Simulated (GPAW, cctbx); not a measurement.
# What bonds do to a routine refinement of NaH

NaH (space group Fm3̄m, No. 225), with a = 4.808 Å. X-ray intensities were simulated from a PBE density from GPAW (a 550 eV cutoff and 8 × 8 × 8 k-points), with known thermal motion and noise (60,000 counts for the strongest reflection, and 1 % on top), and then refined in cctbx with spherical atoms, as is usual. The goodness of fit tells how far the misfit exceeds the noise, for three ranges of the data; d is the spacing of the reflecting planes.

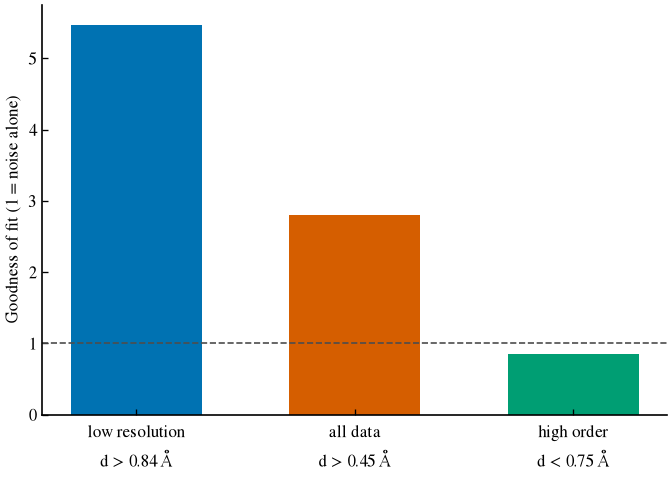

With the low-resolution data alone the goodness of fit is 5.5, with the high-order data 0.8. Electrons moved by bonding scatter mostly to low angles, and spherical atoms can't follow them there.

| data | unique reflections | goodness of fit | R1 (%) |
| --- | --- | --- | --- |
| low resolution | 12 | 5.47 | 0.90 |
| all data | 52 | 2.80 | 0.68 |
| high order | 36 | 0.84 | 0.33 |

Measured cost of the runs behind these results (NaH), all on 1 thread of Intel Xeon at 2.80GHz (Skylake/Cascade Lake), shared host:

| program | run | level | atoms | k-mesh | cutoff | runs | wall time |
| --- | --- | --- | --- | --- | --- | --- | --- |
| GPAW | SCF and density | PBE | 2 | 8×8×8 | 550 eV | 1 | 13 s |
| cctbx | simulated reflections | – | – | – | – | 1 | 0.55 s |
| cctbx | refinement | – | – | – | – | 3 | 0.67 to 0.71 s each |

Each time is that of one step. Some steps read the files of earlier runs, which need not all be listed here.
